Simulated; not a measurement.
Molecular dynamics of ZrH$_{2}$F$_{4}$ (part 1 of 4)

System: ZrH$_{2}$F$_{4}$.
Method: RHF/def2-SVP.

It belongs to a series of runs on one base structure; here: dynamics from the highest image of the converged band. Figures and captions count atoms from 1; the log counts them from 0 in places.

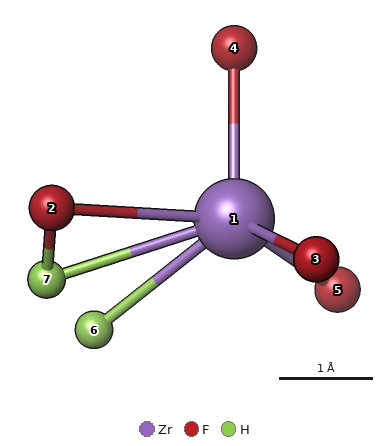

*The input geometry (ball-and-stick view, seen at a tilt; atoms are numbered from 1 in the order of the input). Sticks mark near contacts.*

Bond lengths as drawn: F–H 1.10 Å, F–Zr 1.89 to 2.18 Å and H–Zr 2.03 to 2.13 Å.

**The input**
```yaml
crystal:
  periodic: [false, false, false]
  atoms:
    - { symbol: Zr, position_ang: [-0.291321, -0.000561, -0.090701] }
    - { symbol: F, position_ang: [-0.420447, 0.782908, 1.941597] }
    - { symbol: F, position_ang: [1.528637, -0.4945, 0.080836] }
    - { symbol: F, position_ang: [-0.604275, 1.697092, -0.869866] }
    - { symbol: F, position_ang: [-0.949577, -1.196375, -1.4086] }
    - { symbol: H, position_ang: [-1.622036, -0.769831, 1.228973] }
    - { symbol: H, position_ang: [-1.162481, -0.018733, 1.855561] }
basis:
  gaussian: { orbitals: def2-SVP }
hamiltonian:
  xc: hf
md:
  timestep: 0.5
  n_steps: 200
  ensemble: nve
  temperature: 100.0
  initial_velocities: maxwell_boltzmann
  seed: 11229
```

Machine: 1 thread of Arm Neoverse V2, 24 GiB of memory available, shared host.

Command:
```bash
dft run input.yaml --threads 1 --pin off --max-ram 2048MiB --backend cpu --events-out ev --progress --plain --runs-dir out
```

**What the program printed**
```
Engine: dft, aarch64-unknown-linux-gnu
Functional definition: HF
  exchange = exact_x
  correlation = 0
1018 factors; integrals over basis functions are off by at most 2.9e-4 eV
mean field evaluation 1: about -12112.6451 eV, gradient 5.6e1 eV
mean field evaluation 2: about -12112.7392 eV, gradient 5.7e1 eV
mean field evaluation 4: about -12118.6532 eV, gradient 2.0e0 eV
mean field evaluation 8: about -12118.7022 eV, gradient 7.5e-2 eV
mean field -12118.70219305 eV, -445.3540912432 hartree, gradient 2.2e-5 eV, S^2 0.000000; 0 other end points of the search recorded, 0 dependent functions left out
the calculation of the forces begins
reference -12118.70219305 eV, -445.3540912432 hartree; 25, 25 occupied and 72, 72 virtual orbitals, 1018 factors
md step     0: t =     0.00 fs  T =   100.0 K  F+E_penalty+E_count = -12118.70219305 eV  E_kin = 0.064630 eV  conserved = -12118.63756305 eV  (39 SCF iters)
these checks for a lower state are left out or cut short: starts, cluster_reference, orbital_swaps, neighbouring_geometries, increment
1018 factors; integrals over basis functions are off by at most 2.9e-4 eV
mean field evaluation 16: about -12118.5108 eV, gradient 3.8e-3 eV
mean field -12118.70185373 eV, -445.3540787733 hartree, gradient 1.2e-5 eV, S^2 0.000000; 0 other end points of the search recorded, 0 dependent functions left out
the calculation of the forces begins
reference -12118.70185373 eV, -445.3540787733 hartree; 25, 25 occupied and 72, 72 virtual orbitals, 1018 factors
md step     1: t =     0.50 fs  T =    99.5 K  F+E_penalty+E_count = -12118.70185373 eV  E_kin = 0.064291 eV  conserved = -12118.63756248 eV  (39 SCF iters)
[... from here on the SCF iterations and repeated set-up lines of each step are left out, up to the last step ...]
md step     2: t =     1.00 fs  T =    97.9 K  F+E_penalty+E_count = -12118.70080730 eV  E_kin = 0.063252 eV  conserved = -12118.63755528 eV  (39 SCF iters)
md step     3: t =     1.50 fs  T =    95.4 K  F+E_penalty+E_count = -12118.69918653 eV  E_kin = 0.061645 eV  conserved = -12118.63754177 eV  (39 SCF iters)
md step     4: t =     2.00 fs  T =    92.4 K  F+E_penalty+E_count = -12118.69722952 eV  E_kin = 0.059707 eV  conserved = -12118.63752216 eV  (39 SCF iters)
md step     5: t =     2.50 fs  T =    89.4 K  F+E_penalty+E_count = -12118.69527277 eV  E_kin = 0.057775 eV  conserved = -12118.63749746 eV  (38 SCF iters)
md step     6: t =     3.00 fs  T =    87.1 K  F+E_penalty+E_count = -12118.69373456 eV  E_kin = 0.056265 eV  conserved = -12118.63746912 eV  (38 SCF iters)
md step     7: t =     3.50 fs  T =    86.1 K  F+E_penalty+E_count = -12118.69309128 eV  E_kin = 0.055652 eV  conserved = -12118.63743894 eV  (39 SCF iters)
md step     8: t =     4.00 fs  T =    87.3 K  F+E_penalty+E_count = -12118.69384941 eV  E_kin = 0.056441 eV  conserved = -12118.63740886 eV  (39 SCF iters)
md step     9: t =     4.50 fs  T =    91.5 K  F+E_penalty+E_count = -12118.69651642 eV  E_kin = 0.059136 eV  conserved = -12118.63738038 eV  (39 SCF iters)
md step    10: t =     5.00 fs  T =    99.4 K  F+E_penalty+E_count = -12118.70157643 eV  E_kin = 0.064222 eV  conserved = -12118.63735417 eV  (39 SCF iters)
md step    11: t =     5.50 fs  T =   111.6 K  F+E_penalty+E_count = -12118.70947532 eV  E_kin = 0.072144 eV  conserved = -12118.63733093 eV  (39 SCF iters)
md step    12: t =     6.00 fs  T =   128.9 K  F+E_penalty+E_count = -12118.72061506 eV  E_kin = 0.083305 eV  conserved = -12118.63731042 eV  (38 SCF iters)
md step    13: t =     6.50 fs  T =   151.7 K  F+E_penalty+E_count = -12118.73535981 eV  E_kin = 0.098068 eV  conserved = -12118.63729224 eV  (39 SCF iters)
md step    14: t =     7.00 fs  T =   180.7 K  F+E_penalty+E_count = -12118.75404590 eV  E_kin = 0.116769 eV  conserved = -12118.63727656 eV  (39 SCF iters)
md step    15: t =     7.50 fs  T =   216.2 K  F+E_penalty+E_count = -12118.77698427 eV  E_kin = 0.139719 eV  conserved = -12118.63726520 eV  (38 SCF iters)
md step    16: t =     8.00 fs  T =   258.7 K  F+E_penalty+E_count = -12118.80443955 eV  E_kin = 0.167177 eV  conserved = -12118.63726263 eV  (39 SCF iters)
md step    17: t =     8.50 fs  T =   308.4 K  F+E_penalty+E_count = -12118.83657125 eV  E_kin = 0.199295 eV  conserved = -12118.63727612 eV  (39 SCF iters)
md step    18: t =     9.00 fs  T =   365.2 K  F+E_penalty+E_count = -12118.87333486 eV  E_kin = 0.236021 eV  conserved = -12118.63731398 eV  (39 SCF iters)
md step    19: t =     9.50 fs  T =   428.6 K  F+E_penalty+E_count = -12118.91436907 eV  E_kin = 0.276988 eV  conserved = -12118.63738127 eV  (39 SCF iters)
md step    20: t =    10.00 fs  T =   497.4 K  F+E_penalty+E_count = -12118.95893473 eV  E_kin = 0.321462 eV  conserved = -12118.63747248 eV  (65 SCF iters)
md step    21: t =    10.50 fs  T =   570.1 K  F+E_penalty+E_count = -12119.00600431 eV  E_kin = 0.368438 eV  conserved = -12118.63756657 eV  (39 SCF iters)
md step    22: t =    11.00 fs  T =   645.1 K  F+E_penalty+E_count = -12119.05456805 eV  E_kin = 0.416938 eV  conserved = -12118.63762995 eV  (39 SCF iters)
md step    23: t =    11.50 fs  T =   721.7 K  F+E_penalty+E_count = -12119.10408705 eV  E_kin = 0.466449 eV  conserved = -12118.63763760 eV  (39 SCF iters)
md step    24: t =    12.00 fs  T =   800.2 K  F+E_penalty+E_count = -12119.15479424 eV  E_kin = 0.517194 eV  conserved = -12118.63760033 eV  (38 SCF iters)
md step    25: t =    12.50 fs  T =   881.8 K  F+E_penalty+E_count = -12119.20745837 eV  E_kin = 0.569886 eV  conserved = -12118.63757209 eV  (39 SCF iters)
md step    26: t =    13.00 fs  T =   966.9 K  F+E_penalty+E_count = -12119.26254175 eV  E_kin = 0.624926 eV  conserved = -12118.63761581 eV  (39 SCF iters)
md step    27: t =    13.50 fs  T =  1054.6 K  F+E_penalty+E_count = -12119.31930401 eV  E_kin = 0.681563 eV  conserved = -12118.63774092 eV  (39 SCF iters)
md step    28: t =    14.00 fs  T =  1141.6 K  F+E_penalty+E_count = -12119.37570754 eV  E_kin = 0.737821 eV  conserved = -12118.63788633 eV  (39 SCF iters)
md step    29: t =    14.50 fs  T =  1224.5 K  F+E_penalty+E_count = -12119.42936510 eV  E_kin = 0.791396 eV  conserved = -12118.63796870 eV  (38 SCF iters)
md step    30: t =    15.00 fs  T =  1301.1 K  F+E_penalty+E_count = -12119.47882933 eV  E_kin = 0.840884 eV  conserved = -12118.63794512 eV  (38 SCF iters)
md step    31: t =    15.50 fs  T =  1371.5 K  F+E_penalty+E_count = -12119.52427085 eV  E_kin = 0.886432 eV  conserved = -12118.63783900 eV  (39 SCF iters)
md step    32: t =    16.00 fs  T =  1438.1 K  F+E_penalty+E_count = -12119.56715862 eV  E_kin = 0.929444 eV  conserved = -12118.63771505 eV  (39 SCF iters)
md step    33: t =    16.50 fs  T =  1503.4 K  F+E_penalty+E_count = -12119.60927628 eV  E_kin = 0.971636 eV  conserved = -12118.63764053 eV  (39 SCF iters)
md step    34: t =    17.00 fs  T =  1569.0 K  F+E_penalty+E_count = -12119.65167906 eV  E_kin = 1.014026 eV  conserved = -12118.63765283 eV  (38 SCF iters)
md step    35: t =    17.50 fs  T =  1634.5 K  F+E_penalty+E_count = -12119.69410462 eV  E_kin = 1.056361 eV  conserved = -12118.63774329 eV  (38 SCF iters)
md step    36: t =    18.00 fs  T =  1697.7 K  F+E_penalty+E_count = -12119.73511141 eV  E_kin = 1.097255 eV  conserved = -12118.63785671 eV  (38 SCF iters)
md step    37: t =    18.50 fs  T =  1756.2 K  F+E_penalty+E_count = -12119.77294144 eV  E_kin = 1.135029 eV  conserved = -12118.63791292 eV  (39 SCF iters)
md step    38: t =    19.00 fs  T =  1808.6 K  F+E_penalty+E_count = -12119.80673753 eV  E_kin = 1.168881 eV  conserved = -12118.63785673 eV  (38 SCF iters)
md step    39: t =    19.50 fs  T =  1856.2 K  F+E_penalty+E_count = -12119.83734488 eV  E_kin = 1.199634 eV  conserved = -12118.63771132 eV  (39 SCF iters)
md step    40: t =    20.00 fs  T =  1902.1 K  F+E_penalty+E_count = -12119.86690983 eV  E_kin = 1.229326 eV  conserved = -12118.63758406 eV  (38 SCF iters)
md step    41: t =    20.50 fs  T =  1949.1 K  F+E_penalty+E_count = -12119.89727346 eV  E_kin = 1.259691 eV  conserved = -12118.63758258 eV  (39 SCF iters)
md step    42: t =    21.00 fs  T =  1997.0 K  F+E_penalty+E_count = -12119.92840027 eV  E_kin = 1.290688 eV  conserved = -12118.63771209 eV  (39 SCF iters)
md step    43: t =    21.50 fs  T =  2043.1 K  F+E_penalty+E_count = -12119.95831510 eV  E_kin = 1.320446 eV  conserved = -12118.63786913 eV  (38 SCF iters)
md step    44: t =    22.00 fs  T =  2083.7 K  F+E_penalty+E_count = -12119.98463054 eV  E_kin = 1.346690 eV  conserved = -12118.63794046 eV  (39 SCF iters)
md step    45: t =    22.50 fs  T =  2117.2 K  F+E_penalty+E_count = -12120.00624949 eV  E_kin = 1.368356 eV  conserved = -12118.63789320 eV  (38 SCF iters)
md step    46: t =    23.00 fs  T =  2144.7 K  F+E_penalty+E_count = -12120.02390283 eV  E_kin = 1.386125 eV  conserved = -12118.63777737 eV  (38 SCF iters)
md step    47: t =    23.50 fs  T =  2168.8 K  F+E_penalty+E_count = -12120.03939757 eV  E_kin = 1.401720 eV  conserved = -12118.63767782 eV  (39 SCF iters)
md step    48: t =    24.00 fs  T =  2191.9 K  F+E_penalty+E_count = -12120.05431093 eV  E_kin = 1.416651 eV  conserved = -12118.63766005 eV  (38 SCF iters)
md step    49: t =    24.50 fs  T =  2214.5 K  F+E_penalty+E_count = -12120.06895125 eV  E_kin = 1.431208 eV  conserved = -12118.63774298 eV  (38 SCF iters)
md step    50: t =    25.00 fs  T =  2234.5 K  F+E_penalty+E_count = -12120.08205209 eV  E_kin = 1.444160 eV  conserved = -12118.63789225 eV  (38 SCF iters)
md step    51: t =    25.50 fs  T =  2248.6 K  F+E_penalty+E_count = -12120.09131956 eV  E_kin = 1.453288 eV  conserved = -12118.63803169 eV  (39 SCF iters)
md step    52: t =    26.00 fs  T =  2253.7 K  F+E_penalty+E_count = -12120.09463139 eV  E_kin = 1.456554 eV  conserved = -12118.63807768 eV  (38 SCF iters)
md step    53: t =    26.50 fs  T =  2248.7 K  F+E_penalty+E_count = -12120.09131100 eV  E_kin = 1.453313 eV  conserved = -12118.63799807 eV  (38 SCF iters)
md step    54: t =    27.00 fs  T =  2235.4 K  F+E_penalty+E_count = -12120.08259065 eV  E_kin = 1.444737 eV  conserved = -12118.63785368 eV  (64 SCF iters)
md step    55: t =    27.50 fs  T =  2217.1 K  F+E_penalty+E_count = -12120.07066547 eV  E_kin = 1.432896 eV  conserved = -12118.63776946 eV  (38 SCF iters)
md step    56: t =    28.00 fs  T =  2195.6 K  F+E_penalty+E_count = -12120.05684330 eV  E_kin = 1.419018 eV  conserved = -12118.63782555 eV  (38 SCF iters)
md step    57: t =    28.50 fs  T =  2169.9 K  F+E_penalty+E_count = -12120.04037996 eV  E_kin = 1.402403 eV  conserved = -12118.63797745 eV  (38 SCF iters)
md step    58: t =    29.00 fs  T =  2136.8 K  F+E_penalty+E_count = -12120.01913810 eV  E_kin = 1.381041 eV  conserved = -12118.63809725 eV  (38 SCF iters)
md step    59: t =    29.50 fs  T =  2094.0 K  F+E_penalty+E_count = -12119.99145378 eV  E_kin = 1.353360 eV  conserved = -12118.63809356 eV  (39 SCF iters)
md step    60: t =    30.00 fs  T =  2041.7 K  F+E_penalty+E_count = -12119.95753379 eV  E_kin = 1.319565 eV  conserved = -12118.63796838 eV  (38 SCF iters)
md step    61: t =    30.50 fs  T =  1983.1 K  F+E_penalty+E_count = -12119.91944786 eV  E_kin = 1.281653 eV  conserved = -12118.63779476 eV  (38 SCF iters)
md step    62: t =    31.00 fs  T =  1922.3 K  F+E_penalty+E_count = -12119.88002049 eV  E_kin = 1.242364 eV  conserved = -12118.63765675 eV  (38 SCF iters)
md step    63: t =    31.50 fs  T =  1862.8 K  F+E_penalty+E_count = -12119.84151275 eV  E_kin = 1.203907 eV  conserved = -12118.63760546 eV  (38 SCF iters)
md step    64: t =    32.00 fs  T =  1805.9 K  F+E_penalty+E_count = -12119.80480768 eV  E_kin = 1.167168 eV  conserved = -12118.63763990 eV  (38 SCF iters)
md step    65: t =    32.50 fs  T =  1751.1 K  F+E_penalty+E_count = -12119.76942767 eV  E_kin = 1.131720 eV  conserved = -12118.63770726 eV  (39 SCF iters)
md step    66: t =    33.00 fs  T =  1696.8 K  F+E_penalty+E_count = -12119.73437399 eV  E_kin = 1.096650 eV  conserved = -12118.63772378 eV  (39 SCF iters)
md step    67: t =    33.50 fs  T =  1642.9 K  F+E_penalty+E_count = -12119.69942976 eV  E_kin = 1.061807 eV  conserved = -12118.63762284 eV  (38 SCF iters)
md step    68: t =    34.00 fs  T =  1591.8 K  F+E_penalty+E_count = -12119.66616647 eV  E_kin = 1.028753 eV  conserved = -12118.63741333 eV  (38 SCF iters)
md step    69: t =    34.50 fs  T =  1548.2 K  F+E_penalty+E_count = -12119.63777045 eV  E_kin = 1.000570 eV  conserved = -12118.63720003 eV  (38 SCF iters)
md step    70: t =    35.00 fs  T =  1516.9 K  F+E_penalty+E_count = -12119.61746410 eV  E_kin = 0.980353 eV  conserved = -12118.63711107 eV  (38 SCF iters)
md step    71: t =    35.50 fs  T =  1500.0 K  F+E_penalty+E_count = -12119.60662482 eV  E_kin = 0.969444 eV  conserved = -12118.63718080 eV  (38 SCF iters)
md step    72: t =    36.00 fs  T =  1496.2 K  F+E_penalty+E_count = -12119.60428372 eV  E_kin = 0.966966 eV  conserved = -12118.63731764 eV  (38 SCF iters)
md step    73: t =    36.50 fs  T =  1502.5 K  F+E_penalty+E_count = -12119.60845904 eV  E_kin = 0.971063 eV  conserved = -12118.63739636 eV  (38 SCF iters)
md step    74: t =    37.00 fs  T =  1517.3 K  F+E_penalty+E_count = -12119.61801296 eV  E_kin = 0.980648 eV  conserved = -12118.63736504 eV  (38 SCF iters)
md step    75: t =    37.50 fs  T =  1541.4 K  F+E_penalty+E_count = -12119.63346268 eV  E_kin = 0.996198 eV  conserved = -12118.63726474 eV  (37 SCF iters)
md step    76: t =    38.00 fs  T =  1577.0 K  F+E_penalty+E_count = -12119.65637819 eV  E_kin = 1.019197 eV  conserved = -12118.63718137 eV  (37 SCF iters)
md step    77: t =    38.50 fs  T =  1626.0 K  F+E_penalty+E_count = -12119.68806420 eV  E_kin = 1.050877 eV  conserved = -12118.63718680 eV  (37 SCF iters)
md step    78: t =    39.00 fs  T =  1688.3 K  F+E_penalty+E_count = -12119.72842452 eV  E_kin = 1.091119 eV  conserved = -12118.63730596 eV  (38 SCF iters)
md step    79: t =    39.50 fs  T =  1760.9 K  F+E_penalty+E_count = -12119.77556177 eV  E_kin = 1.138054 eV  conserved = -12118.63750731 eV  (37 SCF iters)
md step    80: t =    40.00 fs  T =  1839.0 K  F+E_penalty+E_count = -12119.82628154 eV  E_kin = 1.188569 eV  conserved = -12118.63771252 eV  (37 SCF iters)
md step    81: t =    40.50 fs  T =  1917.8 K  F+E_penalty+E_count = -12119.87732858 eV  E_kin = 1.239498 eV  conserved = -12118.63783019 eV  (37 SCF iters)
md step    82: t =    41.00 fs  T =  1994.4 K  F+E_penalty+E_count = -12119.92678976 eV  E_kin = 1.288974 eV  conserved = -12118.63781583 eV  (37 SCF iters)
md step    83: t =    41.50 fs  T =  2068.7 K  F+E_penalty+E_count = -12119.97474696 eV  E_kin = 1.337026 eV  conserved = -12118.63772101 eV  (39 SCF iters)
md step    84: t =    42.00 fs  T =  2142.7 K  F+E_penalty+E_count = -12120.02246999 eV  E_kin = 1.384797 eV  conserved = -12118.63767291 eV  (38 SCF iters)
md step    85: t =    42.50 fs  T =  2216.9 K  F+E_penalty+E_count = -12120.07053393 eV  E_kin = 1.432770 eV  conserved = -12118.63776358 eV  (39 SCF iters)
md step    86: t =    43.00 fs  T =  2289.2 K  F+E_penalty+E_count = -12120.11747415 eV  E_kin = 1.479516 eV  conserved = -12118.63795831 eV  (39 SCF iters)
md step    87: t =    43.50 fs  T =  2355.2 K  F+E_penalty+E_count = -12120.16029812 eV  E_kin = 1.522170 eV  conserved = -12118.63812854 eV  (38 SCF iters)
md step    88: t =    44.00 fs  T =  2410.9 K  F+E_penalty+E_count = -12120.19637014 eV  E_kin = 1.558197 eV  conserved = -12118.63817339 eV  (64 SCF iters)
md step    89: t =    44.50 fs  T =  2455.3 K  F+E_penalty+E_count = -12120.22494054 eV  E_kin = 1.586851 eV  conserved = -12118.63808967 eV  (38 SCF iters)
md step    90: t =    45.00 fs  T =  2490.0 K  F+E_penalty+E_count = -12120.24722730 eV  E_kin = 1.609276 eV  conserved = -12118.63795122 eV  (38 SCF iters)
md step    91: t =    45.50 fs  T =  2518.1 K  F+E_penalty+E_count = -12120.26530296 eV  E_kin = 1.627455 eV  conserved = -12118.63784746 eV  (39 SCF iters)
md step    92: t =    46.00 fs  T =  2542.0 K  F+E_penalty+E_count = -12120.28070719 eV  E_kin = 1.642873 eV  conserved = -12118.63783391 eV  (38 SCF iters)
md step    93: t =    46.50 fs  T =  2561.7 K  F+E_penalty+E_count = -12120.29356422 eV  E_kin = 1.655653 eV  conserved = -12118.63791163 eV  (38 SCF iters)
md step    94: t =    47.00 fs  T =  2575.5 K  F+E_penalty+E_count = -12120.30256845 eV  E_kin = 1.664542 eV  conserved = -12118.63802684 eV  (38 SCF iters)
md step    95: t =    47.50 fs  T =  2580.5 K  F+E_penalty+E_count = -12120.30584191 eV  E_kin = 1.667750 eV  conserved = -12118.63809205 eV  (39 SCF iters)
md step    96: t =    48.00 fs  T =  2575.1 K  F+E_penalty+E_count = -12120.30229750 eV  E_kin = 1.664263 eV  conserved = -12118.63803436 eV  (38 SCF iters)
md step    97: t =    48.50 fs  T =  2560.5 K  F+E_penalty+E_count = -12120.29272915 eV  E_kin = 1.654869 eV  conserved = -12118.63786044 eV  (38 SCF iters)
md step    98: t =    49.00 fs  T =  2540.6 K  F+E_penalty+E_count = -12120.27968877 eV  E_kin = 1.642015 eV  conserved = -12118.63767363 eV  (38 SCF iters)
md step    99: t =    49.50 fs  T =  2519.4 K  F+E_penalty+E_count = -12120.26591396 eV  E_kin = 1.628310 eV  conserved = -12118.63760359 eV  (38 SCF iters)
md step   100: t =    50.00 fs  T =  2498.4 K  F+E_penalty+E_count = -12120.25242075 eV  E_kin = 1.614737 eV  conserved = -12118.63768397 eV  (37 SCF iters)
md step   101: t =    50.50 fs  T =  2475.9 K  F+E_penalty+E_count = -12120.23801235 eV  E_kin = 1.600194 eV  conserved = -12118.63781866 eV  (38 SCF iters)
md step   102: t =    51.00 fs  T =  2449.0 K  F+E_penalty+E_count = -12120.22068104 eV  E_kin = 1.582803 eV  conserved = -12118.63787770 eV  (37 SCF iters)
md step   103: t =    51.50 fs  T =  2416.4 K  F+E_penalty+E_count = -12120.19953953 eV  E_kin = 1.561732 eV  conserved = -12118.63780750 eV  (37 SCF iters)
md step   104: t =    52.00 fs  T =  2379.7 K  F+E_penalty+E_count = -12120.17565750 eV  E_kin = 1.538004 eV  conserved = -12118.63765306 eV  (37 SCF iters)
md step   105: t =    52.50 fs  T =  2342.4 K  F+E_penalty+E_count = -12120.15142078 eV  E_kin = 1.513918 eV  conserved = -12118.63750325 eV  (38 SCF iters)
md step   106: t =    53.00 fs  T =  2308.1 K  F+E_penalty+E_count = -12120.12915775 eV  E_kin = 1.491724 eV  conserved = -12118.63743358 eV  (37 SCF iters)
md step   107: t =    53.50 fs  T =  2278.3 K  F+E_penalty+E_count = -12120.10994945 eV  E_kin = 1.472478 eV  conserved = -12118.63747107 eV  (37 SCF iters)
```

Timing: the run behind this (7 atoms in its input) took 5.9 min on one thread of Arm Neoverse V2. The machine was shared, so the time is rough. The program was a development build.
